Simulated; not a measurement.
# HfN/SiC/TaN, plane by plane

A film of SiC between HfN and TaN, with empty space beyond the electrodes. The atoms were relaxed with PBE.

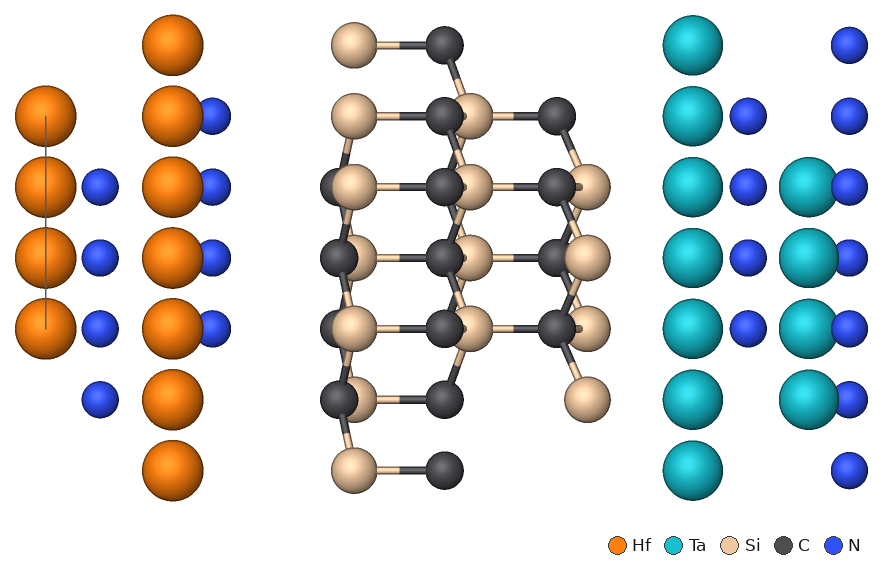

SiC has the zinc-blende structure here. Left to right the picture shows four planes of HfN, six planes that each hold Si or C, and four planes of TaN. From its first to its last plane the SiC film measures 5.52 Å. Next to it the electrodes' nearest planes stand 2.81 Å away on the left and 2.34 Å on the right. To share one net in the plane, the materials are stretched (+) or compressed (−) along the interface: HfN by −1.7 %, SiC by +1.7 % and TaN by +0.8 %.

| plane | atoms | distance to the next (Å) |
| --- | --- | --- |
| 1 | 1 Hf | 1.21 |
| 2 | 1 N | 1.61 |
| 3 | 1 Hf | 0.88 |
| 4 | 1 N | 2.81 |
| 5 | 1 C | 0.33 |
| 6 | 1 Si | 2.01 |
| 7 | 1 C | 0.57 |
| 8 | 1 Si | 1.93 |
| 9 | 1 C | 0.68 |
| 10 | 1 Si | 2.34 |
| 11 | 1 Ta | 1.23 |
| 12 | 1 N | 1.35 |
| 13 | 1 Ta | 0.90 |
| 14 | 1 N |  |

The run (relaxation of atoms, PBE, Hf2Ta2Si3C3N4, 14 atoms, k-mesh 8×8×1, cutoff 420 eV) took 58 s on 4 threads of Arm Neoverse V1, shared host.
